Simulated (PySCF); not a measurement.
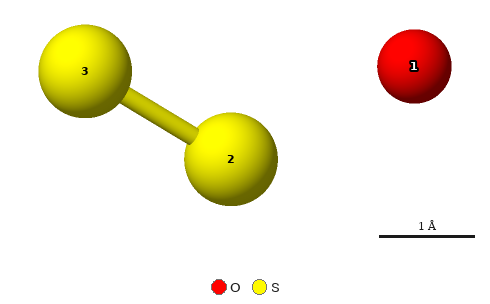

Fig. 1: The input geometry (ball-and-stick view, seen at a tilt; atoms are numbered from 1 in the order of the input). Sticks are drawn by distance; a stretched bond gets none, so the picture shows separate pieces. Bond lengths as drawn: S–S 1.88 Å.

**Single-point calculation, with input and output: S2O**

The run: single-point calculation of S2O (Disulfur monoxide). Method and program: B3LYP/6-31G*, RKS (PySCF 2.14.0).

A bond length was changed on purpose from its optimised value.

## Input (calc.py)
```python
from pyscf import gto, dft

mol = gto.Mole()
mol.atom = 'geometry.xyz'
mol.charge = 0
mol.max_memory = 1860
mol.basis = '6-31g*'
mol.verbose = 3
mol.build()

mf = dft.RKS(mol, xc='b3lyp')
mf.conv_tol = 1e-10
mf.grids.level = 5
mf.kernel()
if not mf.converged:
    mf = mf.newton().run(mf.mo_coeff, mf.mo_occ)

energy = mf.e_tot
print('E(%s) = %.9f' % ('B3LYP', energy))
```

## File geometry.xyz
```
3
OS2
O      0.412887     1.908753     0.665277
S      0.529120    -0.205510     0.148940
S     -0.980740    -0.998510    -0.642110
```

Run on 1 thread of Arm Neoverse V2, 24 GiB of memory available, shared host.

Launch command:
```bash
OMP_NUM_THREADS=1 python calc.py
```

## Log
```
converged SCF energy = -871.41451071996
E(B3LYP) = -871.414510720
```

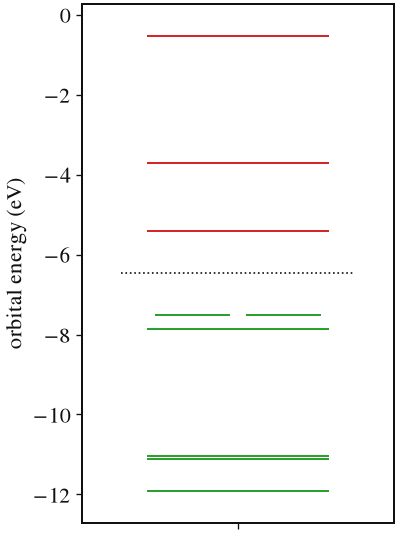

Fig. 2: Orbital energies near the frontier; the dotted line parts filled from empty levels, and levels within 0.02 eV of each other stand side by side. Highest filled −7.52 eV, lowest empty −5.41 eV, 2.11 eV apart.

## Key numbers

```csv
quantity,value
outcome,converged
total energy,−871.414511 hartree
basis functions,50
HOMO,−7.52 eV
LUMO,−5.41 eV
dipole moment,3.12 D
wall time,7.2 s
peak memory,0.28 GiB
```
